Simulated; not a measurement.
# Ta2Ru: one candidate structure, part 2 of 3

Aim: relax Ta2Ru from this start, TiSi2 type (Fddd, No. 70), and see where it ends.

DFT PBE, scalar-relativistic, plane waves, PAW. Earlier steps stand in the parts before.

### Step 3. Rough relaxation on the coarse mesh

The input, input.yaml:

```yaml
crystal:
  lattice:
    - [0.0, 4.1319342538, 4.2759198209]
    - [2.3945753027, 0.0, 4.2759198209]
    - [2.3945753027, 4.1319342538, 0.0]
  atoms:
    - { symbol: Ta, position: [0.083, 0.417, 0.083] }
    - { symbol: Ta, position: [0.417, 0.083, 0.417] }
    - { symbol: Ta, position: [0.167, 0.833, 0.167] }
    - { symbol: Ta, position: [0.833, 0.167, 0.833] }
    - { symbol: Ru, position: [0.75, 0.75, 0.75] }
    - { symbol: Ru, position: [0.5, 0.5, 0.5] }
basis:
  ecutwfc: 420
kpoints:
  mp_grid: { grid: [6, 6, 6] }
hamiltonian:
  xc: pbe
scf:
  occupations: { method: gaussian, width: 0.1 }
  lower_state_search: "off"
output:
  forces: true
  stress: true
  eigenvalues: true
relax:
  adjacent_minimum: "off"
  f_tol: 0.04
  max_steps: 70
  cell: { stress_tol: 0.4 }
```

Run with:

```sh
> dft run input.yaml --threads 1 --pin off --max-ram 2560MiB --backend cpu --events-out ev --progress --plain --runs-dir out
```

What it wrote:

```text
Warning: RAYON_NUM_THREADS=1 ignored (pool sized by the plan → 1); use --threads N
Engine: dft, x86_64-unknown-linux-gnu
Pseudopotentials: kind: paw
Pseudopotential: Ta, paw, valence charge 13, recommended cutoff 420 eV (normal), Ta.paw
Pseudopotential: Ru, paw, valence charge 16, recommended cutoff 420 eV (normal), Ru.paw
Functional definition: PBE
  parameter kappa = 0.804
  parameter beta = 0.06672455060314922
  exchange = pbe_x(kappa = kappa, mu = beta*pi^2/3)
  correlation = pbe_c(beta = beta)
Crystal: 6 atoms, lattice volume = 84.614 Å³
Basis set: ecut = 420 eV, 1627 PW (Γ), exchange–correlation on 80×72×64 points (8 copies of the dense FFT grid, shifted against one another)
Bands: 51, of which v1, the nominal top of the filled ones, is band 42 counted from 1 (41 counted from 0)
Symmetry: 8 space group operations
Space group: Fddd (ITA 70), of the structure as read, at distance tolerance 4.4e-5 Å
k-points: 46 of 216
Non-local potential: Ta, projectors of the file, l = 0: 3, l = 1: 2, l = 2: 2, l = 3: 1
Non-local potential: Ru, projectors of the file, l = 0: 3, l = 1: 2, l = 2: 2, l = 3: 1
PAW form: soft (Blöchl's): semilocal exchange-correlation on the pseudo side does not see the compensation charge
PAW one-centre angular grid: Ta, 590 points (default); XC on 64 Gauss nodes
PAW one-centre angular grid: Ru, 590 points (default); XC on 64 Gauss nodes
Initial density: superposition of atomic densities (neutral atoms: chi_scale 0, normalization atom), corrected by the library's trained network
Initial wavefunctions: pseudopotential atomic-orbital guess
Functional: x = pbe(κ = 0.804, μ = 0.2195149727645171), c = pbe(β = 0.06672455060314922)
SCF iter   1: F=—  HF=-51483.509321 eV  |F-HF|=—  |Δ(HF+E_count)|=         —  Δρ=9.68e-3  dr2=4.03e-2  ethr=1.77e-3  ⟨swp⟩=4.6  Hψ=7919  notcnv=0
preconditioner: auto → Kerker (q_TF=auto, 2.725 Å⁻¹)  [metal: Δε(μ)=0.019 eV  Ē_g=5.272 eV  σ=0.100 eV  W_gap=0.11  n_scr=26 (ndim 8)  ℏωp=24.2 eV  f_vac=0.000  D(μ)=6.40/eV (n_scr^D=70)]
SCF iter   2: F=—  HF=-51483.502666 eV  |F-HF|=—  |Δ(HF+E_count)|=   6.66e-3  Δρ=5.43e-3  dr2=1.30e-2  ethr=4.79e-5  ⟨swp⟩=1.9  Hψ=2850  notcnv=0
SCF iter   3: F=—  HF=-51483.499701 eV  |F-HF|=—  |Δ(HF+E_count)|=   2.96e-3  Δρ=6.60e-4  dr2=3.39e-4  ethr=1.55e-5  ⟨swp⟩=2.4  Hψ=3465  notcnv=0
SCF iter   4: F=—  HF=-51483.499633 eV  |F-HF|=—  |Δ(HF+E_count)|=   6.80e-5  Δρ=1.19e-4  dr2=7.65e-6  ethr=4.03e-7  ⟨swp⟩=2.1  Hψ=3711  notcnv=0
SCF iter   5: F=—  HF=-51483.499635 eV  |F-HF|=—  |Δ(HF+E_count)|=   1.19e-6  Δρ=2.86e-5  dr2=4.88e-7  ethr=9.11e-9  ⟨swp⟩=2.4  Hψ=3961  notcnv=0
SCF iter   6: F=-51483.499634 eV  HF=-51483.499634 eV  |F-HF|=2.71e-8  |Δ(HF+E_count)|=   8.40e-8  Δρ=6.59e-6  dr2=4.29e-8  ethr=1.19e-10  ⟨swp⟩=8.5  Hψ=9813  notcnv=0
SCF 1 converged in 6 iterations: F = -51483.499634 eV  dr2 = 4.29e-8
relax step   1: F+E_penalty+E_count = -51483.49963445 eV  Δ(F+E_penalty+E_count) = +0.000e0 eV  max|allowed force component| = 1.071e-1 eV/Å  Δτ_max = 0.0000 Å  P = +61.744 GPa  Ω = 84.614 Å³  (6 SCF iters, dr2 threshold 1.00e-7 eV, accepted)
Crystal: 6 atoms, lattice volume = 94.679 Å³
Basis set: ecut = 420 eV, 1865 PW (Γ), exchange–correlation on 80×72×64 points (8 copies of the dense FFT grid, shifted against one another)
Initial density: handed on by an earlier stage of this run
Initial wavefunctions: those handed on with the density
iter 1 solved again at ethr=3.02e-3 eV; its pass at ethr=3.10e-3 eV (dr2=2.54e0 eV) is discarded
SCF iter   1: F=—  HF=-51486.391593 eV  |F-HF|=—  |Δ(HF+E_count)|=         —  Δρ=3.44e-2  dr2=2.54e0  ethr=3.02e-3  ⟨swp⟩=1.0  Hψ=12680  notcnv=0
preconditioner: auto → Kerker (q_TF=auto, 2.674 Å⁻¹)  [metal: Δε(μ)=0.008 eV  Ē_g=4.804 eV  σ=0.100 eV  W_gap=0.05  n_scr=34 (ndim 8)  ℏωp=22.9 eV  f_vac=0.000  D(μ)=5.55/eV (n_scr^D=58)]
SCF iter   2: F=—  HF=-51486.183038 eV  |F-HF|=—  |Δ(HF+E_count)|=   2.09e-1  Δρ=1.47e-2  dr2=5.28e-1  ethr=3.02e-3  ⟨swp⟩=1.3  Hψ=2369  notcnv=0
SCF iter   3: F=—  HF=-51486.117077 eV  |F-HF|=—  |Δ(HF+E_count)|=   6.60e-2  Δρ=2.59e-3  dr2=1.36e-2  ethr=6.28e-4  ⟨swp⟩=1.9  Hψ=2581  notcnv=0
SCF iter   4: F=—  HF=-51486.114094 eV  |F-HF|=—  |Δ(HF+E_count)|=   2.98e-3  Δρ=5.12e-4  dr2=2.47e-4  ethr=1.61e-5  ⟨swp⟩=2.2  Hψ=3297  notcnv=0
SCF iter   5: F=—  HF=-51486.114052 eV  |F-HF|=—  |Δ(HF+E_count)|=   4.15e-5  Δρ=1.18e-4  dr2=1.02e-5  ethr=2.94e-7  ⟨swp⟩=2.0  Hψ=4230  notcnv=0
SCF iter   6: F=—  HF=-51486.114051 eV  |F-HF|=—  |Δ(HF+E_count)|=   1.71e-6  Δρ=2.50e-5  dr2=7.55e-7  ethr=7.14e-10  ⟨swp⟩=8.5  Hψ=10819  notcnv=0
SCF iter   7: F=-51486.114050 eV  HF=-51486.114050 eV  |F-HF|=1.76e-8  |Δ(HF+E_count)|=   6.34e-8  Δρ=5.12e-6  dr2=2.69e-8  ethr=7.14e-10  ⟨swp⟩=4.0  Hψ=6966  notcnv=0
SCF 2 converged in 7 iterations: F = -51486.114050 eV  dr2 = 2.69e-8
relax step   2: F+E_penalty+E_count = -51486.11405044 eV  Δ(F+E_penalty+E_count) = -2.614e0 eV  max|allowed force component| = 3.710e-1 eV/Å  Δτ_max = 0.0025 Å  P = +19.636 GPa  Ω = 94.679 Å³  energy of the carried Pulay correction = -5.823e-3 eV  (7 SCF iters, dr2 threshold 6.00e-7 eV, accepted)
Crystal: 6 atoms, lattice volume = 99.882 Å³
Basis set: ecut = 420 eV, 1973 PW (Γ), exchange–correlation on 80×72×64 points (8 copies of the dense FFT grid, shifted against one another)
iter 1 solved again at ethr=8.54e-4 eV; its pass at ethr=3.10e-3 eV (dr2=7.17e-1 eV) is discarded
SCF iter   1: F=—  HF=-51486.870529 eV  |F-HF|=—  |Δ(HF+E_count)|=         —  Δρ=1.84e-2  dr2=7.19e-1  ethr=8.54e-4  ⟨swp⟩=1.0  Hψ=11391  notcnv=0
preconditioner: auto → Kerker (q_TF=auto, 2.651 Å⁻¹)  [metal: Δε(μ)=0.023 eV  Ē_g=4.523 eV  σ=0.100 eV  W_gap=0.13  n_scr=34 (ndim 8)  ℏωp=22.3 eV  f_vac=0.000  D(μ)=4.53/eV (n_scr^D=44)]
SCF iter   2: F=—  HF=-51486.814111 eV  |F-HF|=—  |Δ(HF+E_count)|=   5.64e-2  Δρ=8.30e-3  dr2=1.55e-1  ethr=8.54e-4  ⟨swp⟩=1.0  Hψ=2346  notcnv=0
SCF iter   3: F=—  HF=-51486.796870 eV  |F-HF|=—  |Δ(HF+E_count)|=   1.72e-2  Δρ=1.31e-3  dr2=2.57e-3  ethr=1.85e-4  ⟨swp⟩=1.3  Hψ=2377  notcnv=0
SCF iter   4: F=—  HF=-51486.796519 eV  |F-HF|=—  |Δ(HF+E_count)|=   3.51e-4  Δρ=2.30e-4  dr2=3.97e-5  ethr=3.06e-6  ⟨swp⟩=2.0  Hψ=3579  notcnv=0
SCF iter   5: F=—  HF=-51486.796516 eV  |F-HF|=—  |Δ(HF+E_count)|=   2.53e-6  Δρ=8.41e-5  dr2=1.18e-5  ethr=4.72e-8  ⟨swp⟩=2.0  Hψ=4291  notcnv=0
SCF iter   6: F=-51486.796515 eV  HF=-51486.796515 eV  |F-HF|=8.79e-8  |Δ(HF+E_count)|=   1.26e-6  Δρ=1.38e-5  dr2=1.72e-7  ethr=7.14e-10  ⟨swp⟩=5.0  Hψ=10437  notcnv=0
SCF 3 converged in 6 iterations: F = -51486.796515 eV  dr2 = 1.72e-7
relax step   3: F+E_penalty+E_count = -51486.79651499 eV  Δ(F+E_penalty+E_count) = -6.825e-1 eV  max|allowed force component| = 4.981e-1 eV/Å  Δτ_max = 0.0124 Å  P = +4.313 GPa  Ω = 99.882 Å³  energy of the carried Pulay correction = -8.585e-3 eV  (6 SCF iters, dr2 threshold 6.00e-7 eV, accepted)
[... 11 lines left out ...]
relax step   4: F+E_penalty+E_count = -51486.99391802 eV  Δ(F+E_penalty+E_count) = -1.974e-1 eV  max|allowed force component| = 3.736e-1 eV/Å  Δτ_max = 0.0242 Å  P = -1.297 GPa  Ω = 102.235 Å³  energy of the carried Pulay correction = -9.784e-3 eV  (6 SCF iters, dr2 threshold 6.00e-7 eV, accepted)
[... 12 lines left out ...]
relax step   5: F+E_penalty+E_count = -51487.02869058 eV  Δ(F+E_penalty+E_count) = -3.477e-2 eV  max|allowed force component| = 4.325e-2 eV/Å  Δτ_max = 0.0309 Å  P = +0.034 GPa  Ω = 101.739 Å³  energy of the carried Pulay correction = -9.534e-3 eV  (6 SCF iters, dr2 threshold 6.00e-7 eV, accepted)
[... 12 lines left out ...]
relax step   6: F+E_penalty+E_count = -51487.03002224 eV  Δ(F+E_penalty+E_count) = -1.332e-3 eV  max|allowed force component| = 3.348e-3 eV/Å  Δτ_max = 0.0020 Å  P = -0.028 GPa  Ω = 101.754 Å³  energy of the carried Pulay correction = -9.542e-3 eV  (6 SCF iters, dr2 threshold 6.00e-7 eV, accepted)
[... 12 lines left out ...]
relax step   7: F+E_penalty+E_count = -51487.06051228 eV  Δ(F+E_penalty+E_count) = -3.049e-2 eV  max|allowed force component| = 2.792e-3 eV/Å  Δτ_max = 0.0000 Å  P = +0.374 GPa  Ω = 101.754 Å³  stress off target by 8.05e-1 GPa  SCF on the basis re-selected at this cell (its energy is not comparable with the rows above)  (6 SCF iters)
[... 14 lines left out ...]
relax step   8: F+E_penalty+E_count = -51487.06115845 eV  Δ(F+E_penalty+E_count) = -6.462e-4 eV  max|allowed force component| = 1.243e-3 eV/Å  Δτ_max = 0.0009 Å  P = +0.039 GPa  Ω = 101.931 Å³  energy of the carried Pulay correction = -7.144e-5 eV  (6 SCF iters, dr2 threshold 6.00e-7 eV, accepted)
iter 1 solved again at ethr=8.53e-8 eV; its pass at ethr=3.10e-3 eV (dr2=7.17e-5 eV) is discarded
SCF iter   1: F=—  HF=-51487.061222 eV  |F-HF|=—  |Δ(HF+E_count)|=         —  Δρ=1.03e-4  dr2=2.30e-7  ethr=8.53e-8  ⟨swp⟩=3.7  Hψ=14319  notcnv=0
preconditioner: auto → Kerker (q_TF=auto, 2.642 Å⁻¹)  [metal: Δε(μ)=0.022 eV  Ē_g=4.460 eV  σ=0.100 eV  W_gap=0.12  n_scr=26 (ndim 8)  ℏωp=22.1 eV  f_vac=0.000  D(μ)=3.80/eV (n_scr^D=26)]
SCF iter   2: F=—  HF=-51487.061237 eV  |F-HF|=—  |Δ(HF+E_count)|=   1.45e-5  Δρ=5.23e-5  dr2=5.91e-8  ethr=2.73e-10  ⟨swp⟩=2.0  Hψ=2727  notcnv=0
iter 3 did not close the SCF: its close was put off for the readings that it lacked (scf_convergence_deferred on its scf_iter line)
SCF iter   3: F=-51487.061242 eV  HF=-51487.061242 eV  |F-HF|=4.37e-11  |Δ(HF+E_count)|=   5.31e-6  Δρ=4.10e-7  dr2=1.42e-10  ethr=7.04e-11  ⟨swp⟩=1.0  Hψ=2346  notcnv=0
iter 4 did not close the SCF: its close was put off for the readings that it lacked (scf_convergence_deferred on its scf_iter line)
SCF iter   4: F=-51487.061242 eV  HF=-51487.061242 eV  |F-HF|=2.18e-11  |Δ(HF+E_count)|=  6.55e-11  Δρ=1.37e-7  dr2=1.44e-11  ethr=1.00e-12  ⟨swp⟩=1.8  Hψ=2591  notcnv=0
iter 5 did not close the SCF: its close was put off for the readings that it lacked (scf_convergence_deferred on its scf_iter line)
SCF iter   5: F=-51487.061242 eV  HF=-51487.061242 eV  |F-HF|=1.46e-11  |Δ(HF+E_count)|=  2.18e-11  Δρ=2.42e-8  dr2=5.80e-13  ethr=1.00e-12  ⟨swp⟩=1.0  Hψ=2346  notcnv=0
iter 6 did not close the SCF: its close was put off for the readings that it lacked (scf_convergence_deferred on its scf_iter line)
SCF iter   6: F=-51487.061242 eV  HF=-51487.061242 eV  |F-HF|=7.28e-12  |Δ(HF+E_count)|=  1.46e-11  Δρ=6.40e-9  dr2=4.18e-14  ethr=1.00e-12  ⟨swp⟩=1.0  Hψ=2346  notcnv=0
SCF iter   7: F=-51487.061242 eV  HF=-51487.061242 eV  |F-HF|=1.46e-11  |Δ(HF+E_count)|=    0.00e0  Δρ=1.25e-9  dr2=1.13e-15  ethr=1.00e-12  ⟨swp⟩=1.6  Hψ=4981  notcnv=0
SCF 9 converged in 7 iterations: F = -51487.061242 eV  dr2 = 1.13e-15
relax step   9: F+E_penalty+E_count = -51487.06124209 eV  Δ(F+E_penalty+E_count) = -8.365e-5 eV  max|allowed force component| = 1.234e-3 eV/Å  Δτ_max = 0.0000 Å  P = +0.038 GPa  Ω = 101.931 Å³  stress off target by 7.54e-2 GPa  SCF on the basis re-selected at this cell (its energy is not comparable with the rows above)  (7 SCF iters)
basis re-selected at this cell: Δ(F+E_penalty+E_count) = -8.365e-5 eV, ΔP = -0.001 GPa vs the last step (what re-selecting the basis moved, of the pressure what is left beyond the Pulay correction that the steps carried, after the strain that the cell walked since its last selection, with what the two solves' SCF thresholds leave and, on support functions, any second-order correction that the steps lacked; it is no measure of the basis error at this ecutwfc). This SCF's stress stands 7.54e-2 GPa from its target on what of the cell is left free (relax.cell.stress_tol is 4.00e-1 GPa) and its largest allowed force component is 1.23e-3 eV/Å (relax.f_tol is 4.00e-2 eV/Å): within both
SCF converged after 7 iterations
Free energy (F): -51487.061242 eV
Harris-Foulkes:  -51487.061242 eV  (|F-HF|=1.46e-11)
Internal energy: -51487.042242 eV  (E = F + TS)
E sigma→0 (E₀):  -51487.051742 eV
Entropy (-TS):   -0.019000 eV (-3.167 meV/atom)
Fermi energy:    19.680051 eV
--- Per-component energies (eV) ---
  E_band       = -610.684933
  E_kinetic    = 2490.571007
  E_local      = -5212.287134  (includes V_loc(G=0)·N_el)
  E_nonlocal   = 744.675113
  E_hartree    = 1777.875004
  E_xc         = -1254.443724
  E_vxc        = -1293.892254  (∫ρ·V_xc dr)
  E_paw        = -40508.039868  (= ΣΔE_a)
  E_vpaw       = -895.501909  (= ΣTr[D̂ρ^β])
  E_aug_tail   = 0.000235  (compensation charges beyond the density's cutoff)
  E_ewald      = -9525.392874
  E_smearing   = -0.019000  (= −TS)
  E_closure    = -0.000000  (closes the sum)
  Σ components = -51487.061242   (vs F -51487.061242, Δ=0.00e0)
--- Forces (eV/Å), atoms counted from 1 ---
  atom   1  Ta     0.00000000    -0.00123353    -0.00000000
  atom   2  Ta     0.00000000     0.00123353     0.00000000
  atom   3  Ta     0.00000000     0.00123353     0.00000000
  atom   4  Ta     0.00000000    -0.00123353     0.00000000
  atom   5  Ru     0.00000000     0.00000000     0.00000000
  atom   6  Ru    -0.00000000     0.00000000     0.00000000
  max |Σ_I F_I| component: 1.19e-18 eV/Å
--- Stress (GPa, compression-positive) ---
        0.075430       0.000000       0.000000
        0.000000       0.043249       0.000000
        0.000000       0.000000      -0.004590
  P = ⅓ Tr σ = 0.0380 GPa (0.380 kbar)
--- Band table (eV; the first three rows and the last of 46) ---
  k-point 0: bands = ["-52.8973", "-52.8897", "-48.0578", "-47.9974", "-47.9734", "-47.9361", "-23.0166", "-22.9747", "-22.9288", "-22.8752", "-22.8725", "-22.8636", "-15.1126", "-14.8551", "-14.8339", "-14.7135", "-14.7060", "-14.5780", "-14.4465", "-14.3782", "-14.3035", "-14.2815", "-14.0642", "-13.9965", "11.5658", "14.6189", "15.7890", "16.0478", "16.2123", "16.4538", "16.5362", "16.6463", "16.6914", "17.1068", "17.1275", "17.3462", "18.0448", "18.3740", "18.8071", "18.9627", "19.1352", "19.6484", "19.7721", "20.6722", "21.0387", "21.0398", "21.0625", "21.2751", "21.9282", "22.1178", "22.6437"]
  k-point 1: bands = ["-52.8969", "-52.8900", "-48.0527", "-47.9980", "-47.9742", "-47.9403", "-23.0153", "-22.9775", "-22.9240", "-22.8789", "-22.8681", "-22.8624", "-15.0784", "-14.9128", "-14.7672", "-14.7185", "-14.6724", "-14.5748", "-14.4441", "-14.3828", "-14.3279", "-14.2882", "-14.0956", "-14.0256", "11.9412", "14.8672", "15.4389", "15.8859", "15.9128", "16.2137", "16.4676", "16.8172", "16.9525", "17.0977", "17.3279", "17.4556", "17.7911", "18.2121", "18.8413", "18.9883", "19.1551", "19.7040", "19.9835", "20.3902", "20.5035", "20.6988", "21.1674", "21.2542", "21.8498", "22.1628", "22.9527"]
  k-point 2: bands = ["-52.8958", "-52.8908", "-48.0409", "-47.9975", "-47.9787", "-47.9488", "-23.0116", "-22.9834", "-22.9149", "-22.8807", "-22.8644", "-22.8606", "-15.0185", "-14.9182", "-14.7691", "-14.6792", "-14.5807", "-14.5544", "-14.4566", "-14.4244", "-14.3729", "-14.2954", "-14.2129", "-14.0434", "12.9607", "15.0200", "15.2866", "15.4906", "15.7130", "16.0252", "16.1903", "16.7464", "16.8944", "17.0725", "17.4133", "17.5323", "17.8896", "18.0894", "18.5449", "18.7435", "19.1325", "19.3122", "19.9580", "20.3533", "20.4294", "21.1279", "21.2553", "21.5705", "22.0099", "22.2091", "23.2863"]
  k-point 45: bands = ["-52.8932", "-52.8932", "-48.0165", "-48.0165", "-47.9669", "-47.9669", "-22.9991", "-22.9991", "-22.8875", "-22.8875", "-22.8603", "-22.8603", "-14.9136", "-14.9136", "-14.6537", "-14.6537", "-14.5575", "-14.5575", "-14.4844", "-14.4844", "-14.3533", "-14.3533", "-14.2384", "-14.2384", "13.7865", "13.7865", "15.9486", "15.9486", "16.2935", "16.2935", "16.5266", "16.5266", "16.6165", "16.6165", "17.5288", "17.5288", "17.9276", "17.9276", "18.3246", "18.3246", "19.2395", "19.2395", "20.2743", "20.2743", "20.7247", "20.7247", "21.7638", "21.7638", "22.4785", "22.4785", "23.3570"]
--- Relaxed structure (7 steps of the walk, 7 accepted, 2 SCFs on fresh bases) ---
  F+E_penalty+E_count = -51487.06124209 eV   max|allowed force component| = 1.234e-3 eV/Å   (the final SCF, on the basis selected at the relaxed cell)
  cell:  # Å, volume = 101.9308 Å³
    - [0.0, 4.0945343131870775, 4.519378943793895]
    - [2.7541781933080056, 0.0, 4.519378943793895]
    - [2.7541781933080056, 4.0945343131870775, 0.0]
  atoms:
    - { symbol: Ta, position: [0.07464777369707853, 0.42535222630292147, 0.07464777369707853] }
    - { symbol: Ta, position: [0.42535222630292147, 0.07464777369707853, 0.42535222630292147] }
    - { symbol: Ta, position: [0.17535222630292152, 0.8246477736970785, 0.17535222630292147] }
    - { symbol: Ta, position: [0.8246477736970784, 0.17535222630292158, 0.8246477736970785] }
    - { symbol: Ru, position: [0.75, 0.75, 0.75] }
    - { symbol: Ru, position: [0.5, 0.5, 0.5] }
```

It took 4.2 min on 1 thread of Intel Xeon at 2.50GHz (Skylake/Cascade Lake), shared host; peak memory 0.53 GiB.

Step by step:

```csv
step,energy from step 1 (eV/cell),largest force component (eV/Å),pressure (GPa),volume (Å³)
1,0.0000,0.1071,61.74,84.61
2,-2.6144,0.3710,19.64,94.68
3,-3.2969,0.4981,4.31,99.88
4,-3.4943,0.3736,-1.30,102.24
5,-3.5291,0.0433,0.03,101.74
6,-3.5304,0.0033,-0.03,101.75
7,-3.5609,0.0028,0.37,101.75
8,-3.5615,0.0012,0.04,101.93
9,-3.5616,0.0012,0.04,101.93
```

Step 1 is the start. Steps 7, 9 each repeat the geometry before them on a plane-wave basis chosen anew, so the energy can jump there without any move.

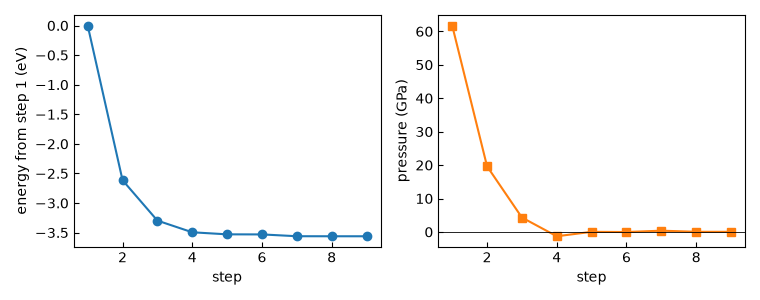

Energy and pressure along the relaxation.

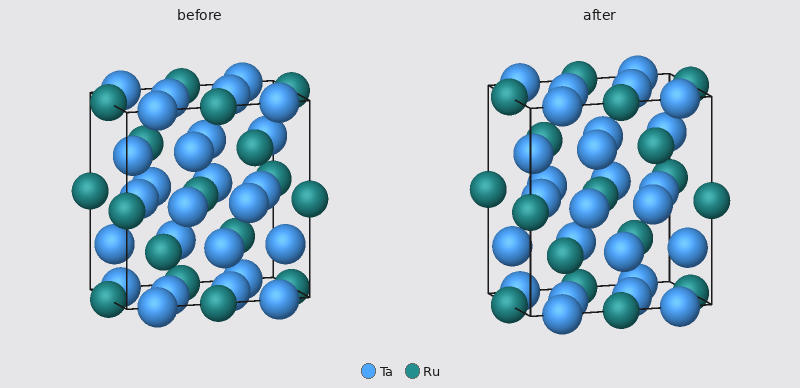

The structure before (left) and after (right) the relaxation, drawn at the same scale.

Lengths and angles in the start's conventional setting:

|  | before | after | change |
| --- | --- | --- | --- |
| a (Å) | 4.789 | 5.508 | +15.0 % |
| b (Å) | 8.264 | 8.189 | -0.9 % |
| c (Å) | 8.552 | 9.039 | +5.7 % |
| volume (Å³/atom) | 14.10 | 16.99 | +20.5 % |
| shortest distance (Å) | 2.545 | 2.659 | +4.5 % |
| space group (0.01 Å) | Fddd | Fddd | same |

Forces and stress were held to the start's 8 operations: a distortion of lower symmetry was not tested.

[end of part 2 of 3]
